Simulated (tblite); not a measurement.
**C5H10B2Si: geometry relaxation**

The run: geometry relaxation of C5H10B2Si. Method and program: GFN2-xTB geometry optimisation, gas phase (tblite 0.8.0).

It belongs to a series of runs on one base structure; here: constitutional isomer.

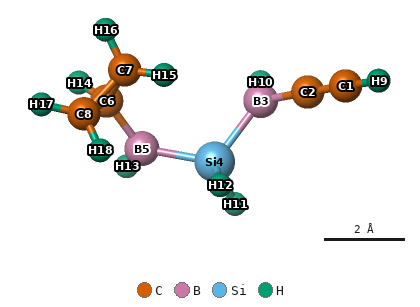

**Figure 1.** The starting structure (ball-and-stick view, seen at a tilt; atoms are numbered from 1 in the order of the input).

### The input
```
{"job": {"kind": "relax", "xc": "GFN2-xTB", "basis": "xTB"}, "charge": 0, "multiplicity": 1}
C      3.870100     1.481600     0.528100
C      3.053300     0.841700    -0.107600
B      2.039800     0.010700    -0.900000
Si     0.892000    -1.235200     0.036900
B     -0.845500    -1.415700    -0.752000
C     -1.828600    -0.213300    -1.068500
C     -1.582300     1.139700    -0.485700
C     -2.601600     0.236200     0.179800
H      4.582500     2.049900     1.099800
H      2.191900    -0.219600    -2.060900
H      1.557900    -2.562200    -0.051000
H      0.828400    -0.949300     1.494900
H     -1.055700    -2.390700    -1.381800
H     -2.418500    -0.299400    -1.994300
H     -0.673200     1.390100     0.069900
H     -2.085700     1.957100    -1.055700
H     -3.675200     0.378200     0.009000
H     -2.258200    -0.193400     1.162600
```

The first line tells a small driver script what to run in tblite; the rest is the geometry in Å.

Machine: 1 CPU thread, shared host.

Launched with:
```bash
OMP_NUM_THREADS=1 python <driver script> task.json out
```

### Output
```
step      E/eV     max force
  0    -539.67603    1.834
  1    -539.86504    0.872
  2    -539.96662    1.006
  3    -539.97928    2.565
  4    -540.02834    0.471
  5    -540.04875    0.490
  6    -540.06733    0.418
  7    -540.07284    0.208
  8    -540.07749    0.213
  9    -540.08191    0.288
 10    -540.08775    0.268
 11    -540.09288    0.215
 12    -540.09683    0.129
 13    -540.10003    0.151
 14    -540.10300    0.146
 15    -540.10554    0.111
 16    -540.10742    0.090
 17    -540.10893    0.108
 18    -540.11073    0.139
 19    -540.11319    0.153
 20    -540.11595    0.143
 21    -540.11836    0.099
 22    -540.12043    0.116
 23    -540.12234    0.137
 24    -540.12404    0.119
 25    -540.12563    0.088
 26    -540.12718    0.089
 27    -540.12880    0.124
 28    -540.13064    0.143
 29    -540.13264    0.135
 30    -540.13466    0.133
 31    -540.13674    0.150
 32    -540.13902    0.154
 33    -540.14155    0.134
 34    -540.14411    0.127
 35    -540.14654    0.158
 36    -540.14895    0.183
 37    -540.15144    0.162
 38    -540.15368    0.118
 39    -540.15524    0.098
 40    -540.15631    0.110
 41    -540.15737    0.140
 42    -540.15863    0.135
 43    -540.15995    0.100
 44    -540.16099    0.068
 45    -540.16172    0.068
 46    -540.16236    0.077
 47    -540.16310    0.079
 48    -540.16394    0.070
 49    -540.16473    0.068
 50    -540.16531    0.063
 51    -540.16584    0.060
 52    -540.16635    0.055
 53    -540.16699    0.060
 54    -540.16765    0.078
 55    -540.16843    0.084
 56    -540.16915    0.074
 57    -540.16989    0.074
 58    -540.17064    0.087
 59    -540.17133    0.073
 60    -540.17186    0.043
 61    -540.17225    0.035
 62    -540.17262    0.044
 63    -540.17308    0.049
 64    -540.17368    0.061
 65    -540.17440    0.061
 66    -540.17521    0.059
 67    -540.17608    0.072
 68    -540.17697    0.067
 69    -540.17784    0.069
 70    -540.17864    0.075
 71    -540.17931    0.065
 72    -540.17995    0.065
 73    -540.18065    0.066
 74    -540.18140    0.070
 75    -540.18219    0.076
 76    -540.18304    0.070
 77    -540.18370    0.084
 78    -540.18453    0.059
 79    -540.18544    0.068
 80    -540.18642    0.058
 81    -540.18690    0.054
 82    -540.18762    0.063
 83    -540.18851    0.095
 84    -540.18959    0.100
 85    -540.19052    0.062
 86    -540.19113    0.060
 87    -540.19129    0.100
 88    -540.19170    0.047
 89    -540.19195    0.039
 90    -540.19230    0.033
 91    -540.19248    0.028
 92    -540.19261    0.021
 93    -540.19270    0.020
 94    -540.19283    0.024
 95    -540.19298    0.045
 96    -540.19315    0.057
 97    -540.19332    0.044
 98    -540.19349    0.032
 99    -540.19366    0.027
100    -540.19383    0.032
101    -540.19401    0.041
102    -540.19426    0.035
103    -540.19465    0.042
104    -540.19521    0.046
105    -540.19582    0.062
106    -540.19636    0.089
107    -540.19683    0.115
108    -540.19736    0.054
109    -540.19810    0.067
110    -540.19890    0.078
111    -540.19978    0.084
112    -540.20132    0.075
113    -540.20330    0.102
114    -540.20552    0.127
115    -540.20753    0.145
116    -540.20949    0.113
117    -540.21092    0.165
118    -540.20945    0.327
119    -540.21355    0.087
120    -540.21466    0.088
121    -540.21649    0.135
122    -540.21782    0.136
123    -540.21893    0.130
124    -540.21985    0.078
125    -540.22070    0.105
126    -540.22176    0.085
127    -540.22274    0.068
128    -540.22341    0.096
129    -540.22400    0.079
130    -540.22481    0.096
131    -540.22607    0.099
132    -540.22731    0.156
133    -540.22858    0.161
134    -540.22961    0.115
135    -540.23011    0.057
136    -540.23052    0.074
137    -540.23107    0.089
138    -540.23181    0.080
139    -540.23280    0.073
140    -540.23377    0.052
141    -540.23440    0.049
142    -540.23471    0.139
143    -540.23503    0.051
144    -540.23530    0.043
145    -540.23551    0.033
146    -540.23561    0.021
147    -540.23572    0.025
148    -540.23579    0.043
149    -540.23585    0.041
150    -540.23590    0.035
151    -540.23595    0.018
152    -540.23599    0.011
153    -540.23602    0.014
154    -540.23605    0.015
155    -540.23608    0.018
156    -540.23612    0.015
157    -540.23617    0.019
158    -540.23624    0.029
159    -540.23631    0.029
160    -540.23638    0.022
161    -540.23642    0.022
162    -540.23645    0.023
163    -540.23648    0.019
164    -540.23651    0.019
165    -540.23654    0.012
166    -540.23656    0.008
```

### Trajectory as extended XYZ (Å, eV, eV/Å), 6 of the 167 frames kept, from step=0 to step=166
```
18
Properties=species:S:1:pos:R:3:forces:R:3 step=0 energy=-539.67603
C     3.8701    1.4816    0.5281   -0.1770  -0.0430  -0.0870
C     3.0533    0.8417   -0.1076   -0.1690   0.0990  -0.3160
B     2.0398    0.0107   -0.9000    1.4000   0.1410   0.0890
Si    0.8920   -1.2352    0.0369   -0.0640  -0.1620   0.9070
B    -0.8455   -1.4157   -0.7520   -0.8980   0.5010  -1.3400
C    -1.8286   -0.2133   -1.0685    0.7120  -1.3860   0.5190
C    -1.5823    1.1397   -0.4857   -1.6260   0.8210  -0.2120
C    -2.6016    0.2362    0.1798    0.7940  -0.1820   0.3010
H     4.5825    2.0499    1.0998   -0.5450  -0.4810  -0.4340
H     2.1919   -0.2196   -2.0609    0.0320   0.5200   0.3310
H     1.5579   -2.5622   -0.0510    0.1300   0.0540   0.1300
H     0.8284   -0.9493    1.4949    0.0880  -0.0810   0.0070
H    -1.0557   -2.3907   -1.3818   -0.1560  -0.0600   0.1750
H    -2.4185   -0.2994   -1.9943    0.1860   0.3220   0.5080
H    -0.6732    1.3901    0.0699   -0.4410  -0.1480  -0.4750
H    -2.0857    1.9571   -1.0557    0.9110  -0.3970   0.5560
H    -3.6752    0.3782    0.0090    0.6260   0.1050   0.5030
H    -2.2582   -0.1934    1.1626   -0.8040   0.3770  -1.1630
18
Properties=species:S:1:pos:R:3:forces:R:3 step=33 energy=-540.14155
C     3.8127    1.5082    0.5128    0.0060  -0.0260   0.0140
C     3.0779    0.7767   -0.1104   -0.0350   0.0410   0.0520
B     2.1530   -0.1124   -0.8715    0.0580   0.0910  -0.0330
Si    0.8455   -1.2766    0.0470    0.0080  -0.0720   0.1130
B    -0.8180   -1.4153   -0.9807    0.0380  -0.0190  -0.0180
C    -1.8722   -0.2923   -1.0196    0.0190   0.0000  -0.0730
C    -1.5815    1.1046   -0.4973    0.0030  -0.0200  -0.0230
C    -2.5192    0.2399    0.2521   -0.0030  -0.0390  -0.0230
H     4.4584    2.1340    1.0625   -0.0420  -0.0330  -0.0400
H     2.2201   -0.0648   -2.0435   -0.0010  -0.0630  -0.0240
H     1.4833   -2.6113    0.2179   -0.0160   0.0650   0.0420
H     0.6496   -0.8313    1.4549    0.0110  -0.0570  -0.0580
H    -0.9909   -2.3334   -1.6963   -0.0050   0.0210  -0.0170
H    -2.5731   -0.2914   -1.8501   -0.0220  -0.0360  -0.0560
H    -0.6103    1.2886   -0.0608    0.0090   0.0190  -0.0390
H    -1.9672    1.9289   -1.0789   -0.0290   0.0450   0.0810
H    -3.5784    0.4397    0.1951   -0.0160   0.0390   0.0790
H    -2.1982   -0.1856    1.1902    0.0190   0.0440   0.0240
18
Properties=species:S:1:pos:R:3:forces:R:3 step=66 energy=-540.17521
C     3.6827    1.5428    0.5374   -0.0050  -0.0110  -0.0080
C     2.9980    0.7719   -0.0949    0.0090  -0.0060   0.0000
B     2.1752   -0.2180   -0.8468    0.0040   0.0570  -0.0150
Si    0.7992   -1.3091    0.0589   -0.0340   0.0170  -0.0160
B    -0.7883   -1.3598   -1.0923    0.0020   0.0230  -0.0020
C    -1.8856   -0.2794   -1.0352    0.0290   0.0410  -0.0180
C    -1.5861    1.1352   -0.5567   -0.0030   0.0200   0.0320
C    -2.3682    0.2368    0.3158   -0.0210  -0.0460  -0.0050
H     4.2849    2.2099    1.0857   -0.0300  -0.0030  -0.0100
H     2.3388   -0.3053   -2.0082    0.0440  -0.0190   0.0320
H     1.3612   -2.6531    0.3273    0.0050  -0.0400  -0.0130
H     0.5290   -0.8295    1.4378    0.0280   0.0030   0.0120
H    -0.8937   -2.1851   -1.9224    0.0000  -0.0230  -0.0140
H    -2.6748   -0.3050   -1.7839   -0.0030  -0.0320   0.0280
H    -0.5744    1.3722   -0.2627    0.0430  -0.0090  -0.0250
H    -2.0927    1.9463   -1.0581   -0.0080   0.0020  -0.0290
H    -3.4298    0.3942    0.4273   -0.0210   0.0410   0.0220
H    -1.8840   -0.1588    1.1946   -0.0390  -0.0160   0.0300
18
Properties=species:S:1:pos:R:3:forces:R:3 step=100 energy=-540.19383
C     3.5120    1.6320    0.5432   -0.0220   0.0080   0.0160
C     2.9758    0.7561   -0.0946   -0.0240  -0.0180  -0.0110
B     2.3192   -0.3615   -0.8315    0.0100  -0.0010  -0.0080
Si    0.8151   -1.3503   -0.0232   -0.0040  -0.0020  -0.0080
B    -0.7947   -1.3010   -1.1480   -0.0080   0.0030   0.0020
C    -1.9235   -0.2658   -0.9809    0.0050   0.0110  -0.0020
C    -1.6045    1.1689   -0.5726    0.0030   0.0020   0.0140
C    -2.3084    0.2899    0.3840   -0.0050  -0.0010   0.0010
H     3.9734    2.3910    1.1068    0.0090   0.0140  -0.0160
H     2.7317   -0.6418   -1.8958   -0.0110   0.0040   0.0180
H     1.2619   -2.7519    0.1790   -0.0040  -0.0110   0.0040
H     0.5744   -0.9194    1.3781    0.0060  -0.0010  -0.0080
H    -0.9081   -2.0687   -2.0328    0.0090  -0.0010   0.0100
H    -2.7739   -0.3296   -1.6565    0.0200   0.0060  -0.0140
H    -0.5716    1.4182   -0.3752   -0.0110   0.0020  -0.0090
H    -2.1592    1.9553   -1.0641    0.0250  -0.0050   0.0010
H    -3.3610    0.4537    0.5622    0.0030   0.0050   0.0190
H    -1.7673   -0.0688    1.2456   -0.0030  -0.0150  -0.0090
18
Properties=species:S:1:pos:R:3:forces:R:3 step=133 energy=-540.22858
C     2.8279    1.9147    0.2143   -0.0470  -0.1370  -0.0700
C     2.5891    0.8130   -0.2261    0.0340   0.0560   0.0500
B     2.3221   -0.5733   -0.7160   -0.0430  -0.0030   0.0920
Si    0.7765   -1.5948   -0.0367   -0.0290   0.0240  -0.0750
B    -0.7756   -1.2891   -1.2104    0.0220  -0.0070   0.0350
C    -1.7278   -0.0996   -0.9979   -0.0020   0.0060  -0.0090
C    -1.2398    1.1902   -0.3480   -0.0080  -0.0090  -0.0300
C    -2.1513    0.3080    0.4086    0.0120   0.0180   0.0150
H     3.0390    2.8742    0.5895   -0.0110   0.0190   0.0050
H     3.0516   -1.0088   -1.5251   -0.0200  -0.0170  -0.0310
H     1.0718   -3.0427    0.0697    0.0490  -0.0100   0.0060
H     0.4782   -1.2593    1.3804    0.0390   0.0080  -0.0080
H    -0.9954   -1.9988   -2.1223    0.0430   0.0150  -0.0020
H    -2.5128    0.0614   -1.7337    0.0050   0.0200   0.0020
H    -0.2030    1.2482   -0.0512   -0.0100  -0.0200   0.0120
H    -1.6261    2.1148   -0.7500   -0.0190   0.0240   0.0010
H    -3.1781    0.6102    0.5450   -0.0420   0.0160  -0.0130
H    -1.7548   -0.2620    1.2334    0.0270  -0.0020   0.0200
18
Properties=species:S:1:pos:R:3:forces:R:3 step=166 energy=-540.23656
C     2.7078    1.9079    0.1571    0.0020   0.0030   0.0040
C     2.5465    0.7763   -0.2368    0.0000  -0.0010  -0.0040
B     2.3173   -0.6251   -0.6956    0.0030  -0.0040  -0.0040
Si    0.7768   -1.6406   -0.0118    0.0010   0.0020  -0.0030
B    -0.7361   -1.2604   -1.2070    0.0050  -0.0010   0.0000
C    -1.6969   -0.0787   -0.9833   -0.0010  -0.0050   0.0030
C    -1.2119    1.2075   -0.3234   -0.0010   0.0070   0.0030
C    -2.1370    0.3273    0.4187   -0.0020   0.0010   0.0020
H     2.8548    2.8930    0.4962    0.0000   0.0000  -0.0010
H     3.0362   -1.0614   -1.5147   -0.0020   0.0000   0.0050
H     1.0741   -3.0905    0.0664   -0.0010  -0.0020   0.0030
H     0.5059   -1.3206    1.4128    0.0000   0.0010  -0.0010
H    -0.8945   -1.9067   -2.1770    0.0000  -0.0010  -0.0010
H    -2.4686    0.0956   -1.7299   -0.0010   0.0010  -0.0020
H    -0.1801    1.2562   -0.0094    0.0010  -0.0020   0.0000
H    -1.5882    2.1357   -0.7280   -0.0010   0.0050   0.0000
H    -3.1655    0.6335    0.5403   -0.0050   0.0000  -0.0020
H    -1.7495   -0.2427    1.2487    0.0020  -0.0040   0.0000
```

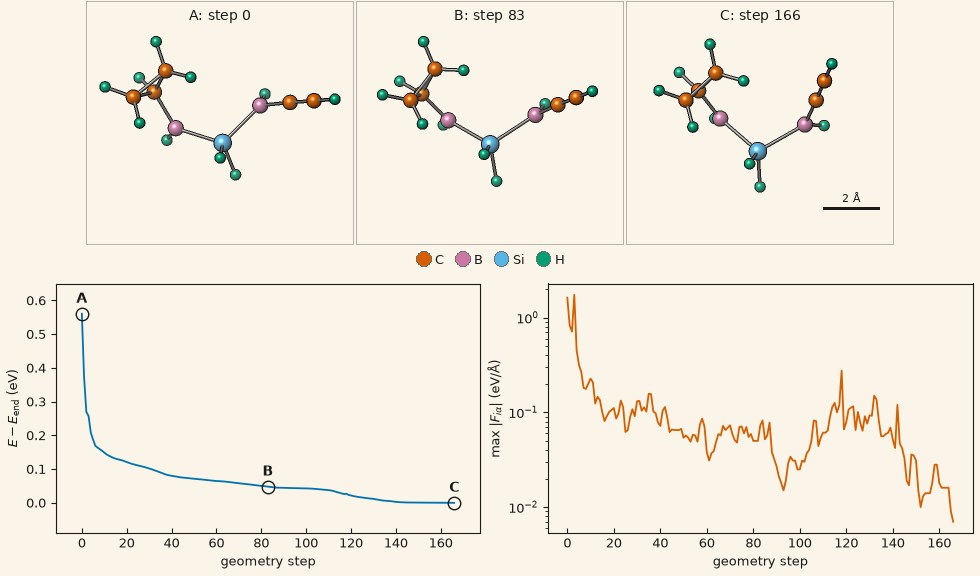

**Figure 2.** Frames of the relaxation (ball-and-stick view, seen at a tilt) above the curves, on which the letters mark them (steps are counted from 0).

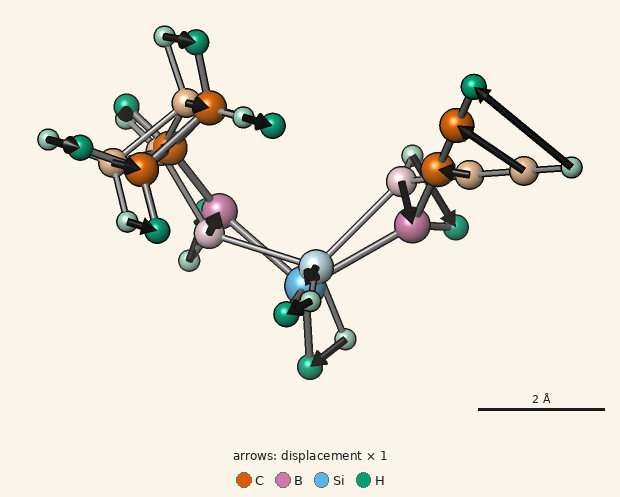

**Figure 3.** Start (faint) and end (solid) with the displacements as black arrows, at true length (ball-and-stick view, seen at a tilt). The two geometries are laid on each other by the best rigid fit. After 166 geometry steps the energy has fallen by 0.561 eV. Largest force component: 1.6 eV/Å at the start, 0.007 eV/Å at the end. The atom that moves furthest after the best rigid fit is H9 (2.02 Å). Largest moves by element: H 2.02 Å, C 1.30 Å, B 0.73 Å, Si 0.42 Å. Among the contacts that change: Si4–B5 1.917 → 1.965 Å, C8–H18 1.126 → 1.079 Å, B5–C6 1.585 → 1.539 Å, C2–B3 1.532 → 1.492 Å. Among the angles that change: B5–C6–C8 111.8° → 121.2°, C8–C7–H16 110.9° → 118.8°, Si4–B3–H10 115.0° → 122.0°. (Atoms are counted from 1 in the order of the input.)

### Summary

| quantity | value |
| --- | --- |
| outcome | converged |
| total energy | −540.2366 eV |
| wall time | 2 s |
| peak memory | 0.18 GiB |

Hardware: one thread of Arm Neoverse N1. The machine was shared with other jobs.
